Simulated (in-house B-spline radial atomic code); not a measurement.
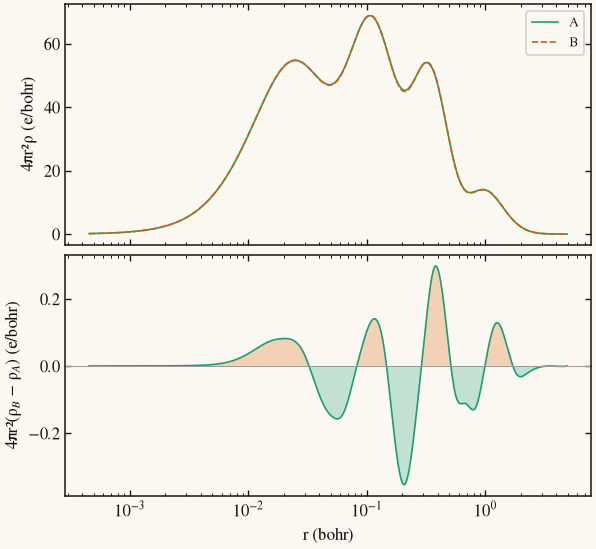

The Ru³⁺ ion in [Kr] 4d5 (high spin) was computed by two methods: Hartree-Fock; M06-2X. Both runs are non-relativistic, spin-polarised and spherical. Computed with an in-house B-spline radial code.

The plot shows both radial densities and the radial density of run B less that of run A; on the logarithmic r axis, areas aren't charges.

A is M06-2X and B is Hartree-Fock.

### Where does the charge move between the methods?

B holds 0.10 electrons more than A where the difference is positive (most at r = 0.38 bohr) and as many fewer where it is negative (most at r = 0.21 bohr), out of 41 electrons.

Cost: of two timed runs behind this, the shorter took 0.25 s of wall time and the longer 0.38 s, on one thread (processor not recorded).
